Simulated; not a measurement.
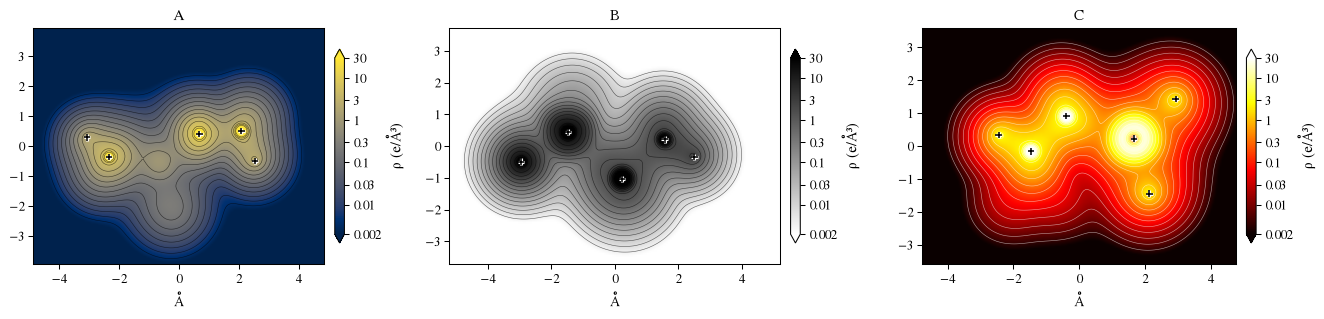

The total electron density of 3 systems, each on a plane through atoms (crosses mark nuclei in the plane).

These are results of RKS PBE0-D4/def2-TZVPP, not measurements.

System 1: CH$_{5}$NO$_{3}$W (SMILES C[O][W]([NH2])(=[O])=[O]), the plane of atoms O2, C1 and H8. Geometry: PBE0-D4/def2-TZVP; core potentials replace the inner electrons of W.

| atom | x (Å) | y (Å) | z (Å) |
| --- | --- | --- | --- |
| C | -2.1304 | 0.4065 | -0.1899 |
| O | -0.8522 | -0.1760 | -0.2331 |
| W | 0.9324 | 0.3038 | 0.0306 |
| N | 2.0255 | -1.2920 | 0.2168 |
| O | 1.4950 | 1.2020 | -1.3117 |
| O | 1.0585 | 1.2417 | 1.4543 |
| H | -2.2782 | 1.0591 | -1.0548 |
| H | -2.2592 | 0.9888 | 0.7270 |
| H | -2.8763 | -0.3908 | -0.2149 |
| H | 2.5852 | -1.6683 | -0.5334 |
| H | 2.2996 | -1.6748 | 1.1091 |

System 2: C$_{4}$H$_{11}$In (SMILES CC(C)[CH2][InH2]), the plane of atoms C4, C2 and H9. Geometry: PBE0-D4/def2-TZVP; core potentials replace the inner electrons of In.

```xyz
16

C     0.8434    0.3289   -1.3740
C     0.3886   -0.7039   -0.3539
C    -1.0567   -1.1096   -0.6003
C     0.5997   -0.2147    1.0741
In   -0.4950    1.5578    1.6786
H     0.7541   -0.0519   -2.3948
H     0.2310    1.2354   -1.3084
H     1.8865    0.6142   -1.2128
H     1.0095   -1.6006   -0.4963
H    -1.7234   -0.2442   -0.5122
H    -1.3861   -1.8636    0.1198
H    -1.1899   -1.5233   -1.6033
H     0.3331   -0.9956    1.7957
H     1.6577    0.0067    1.2564
H    -0.2813    2.1402    3.2979
H    -1.5712    2.4241    0.6336
```

System 3: CH$_{3}$F$_{3}$STi, the plane of atoms S2, C1 and H9. Geometry: PBE0-D4/def2-TZVP.

```
atom    x (Å)    y (Å)    z (Å)
   C  -0.0164  -1.2740   0.8744
   S   1.3020  -0.5610  -0.1649
  Ti   0.1246   1.2185  -0.8847
   F  -1.3141   0.6178  -1.6843
   F   1.1688   2.1269  -1.9443
   F  -0.3847   2.1266   0.5247
   H  -0.3043  -0.5817   1.6650
   H  -0.8826  -1.5432   0.2708
   H   0.3951  -2.1761   1.3262
```

Question: Match each panel to its system.

Answer: Panel A is system 1, CH$_{5}$NO$_{3}$W: the plane holds C, O, N and H. C–O (1.41 Å): ρ is about 2 e/Å³ halfway, with its minimum of 1.7 e/Å³ about 0.5 Å from C. Panel B is system 3, CH$_{3}$F$_{3}$STi: the plane holds C, S, Ti, F and H. Ti–F (1.74 Å): the density is about 1.1 e/Å³ at the midpoint. Panel C is system 2, C$_{4}$H$_{11}$In: the plane holds C, In and H. C–C (1.52 Å): ρ at the midpoint is about 1.7 e/Å³.

Cost: 3 timed runs behind this (PBE0-D4/def2-TZVPP single point; inputs of 9 to 16 atoms) took 2.4 to 6.5 s of wall time each, on 4 threads of various AMD EPYC and Intel Xeon processors. Launch command: `dft run in.yaml --threads 4 --pin off --events-out ev --progress --plain --max-ram 11315MiB`. The hosts were shared with other jobs. The program was a development build.
